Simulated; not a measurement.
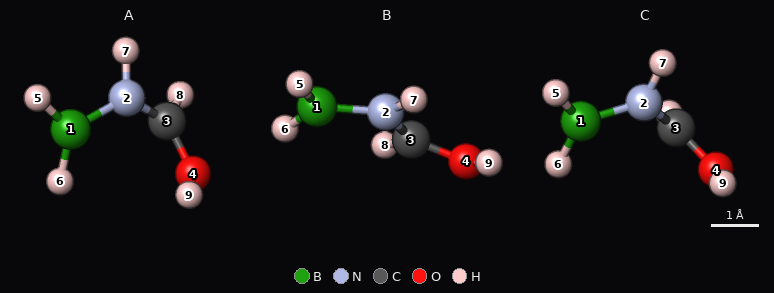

3 geometries from a converged minimum-energy path of CH$_{5}$BNO (charge +1), shuffled. A ball-and-stick model, seen at a tilt.

All numbers below come from RHF/def2-SVP. Run with 7 movable images; climbing image; force threshold 0.05 eV/Å; iteration limit 60; starting path by image-dependent pair potential.

Question: Which frame is the transition state?

Answer: C. In order along the path, whose images run from 0 to 8: A (image 2, +0.42 eV), C (image 4, +1.12 eV), B (image 7, +0.10 eV). The motion is a rotation about the N2–C3 bond by about 180°. No bond forms or breaks between the ends. Among the angles between lasting bonds that change up to the highest image: B1–N2–C3 127.7° → 123.4°, N2–C3–H8 119.6° → 122.9°.

The run took of the order of 60 core-seconds on a shared host.
